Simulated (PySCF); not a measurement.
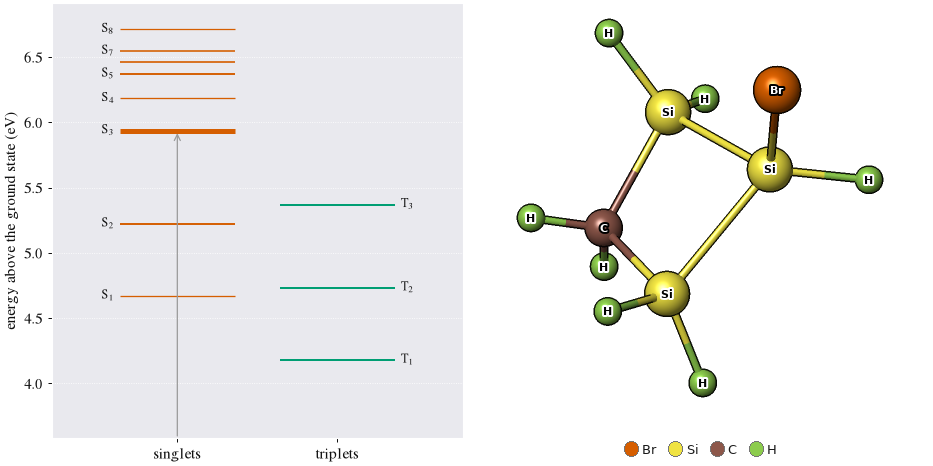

State diagram of CH₇BrSi₃, SMILES Br[SiH]1[SiH2]C[SiH2]1. Vertical TDDFT excitations, ωB97X-D/def2-SVPD, PySCF, at a GFN2-xTB geometry (no frequency check), gas phase. Triplets in the Tamm-Dancoff approximation; only the lowest 8 singlets and 3 triplets were computed. Thicker singlet lines are brighter; the arrow marks the brightest. S0, at zero, lies below the range drawn.

What is the vertical gap between S1 and T1?

Answer. 0.49 eV: S1 at 4.67 eV, T1 at 4.18 eV.

What are the energy, strength and character of the state that the arrow marks?

Answer. S3 at 5.94 eV (209 nm), f = 0.097, mainly HOMO → LUMO+1 (88 %).

How many of the triplet levels drawn lie below S1?

Answer. 1 of 3 (T1 4.18 eV, T2 4.73 eV, T3 5.37 eV; S1 4.67 eV).

Known limits of this run: the tight-binding geometry is rougher than a DFT one and adds to the error; spin-orbit coupling is left out, and with Br it can shift these levels and split any degenerate set; one conformer of a flexible molecule; core orbitals are frozen in the response.

The TDDFT wB97X-D/def2-SVPD run behind this (12 atoms in its input) took 32 s of wall time on one thread of Arm Neoverse V1, with a peak memory of 0.8 GiB. The host was shared, so the time is rough.
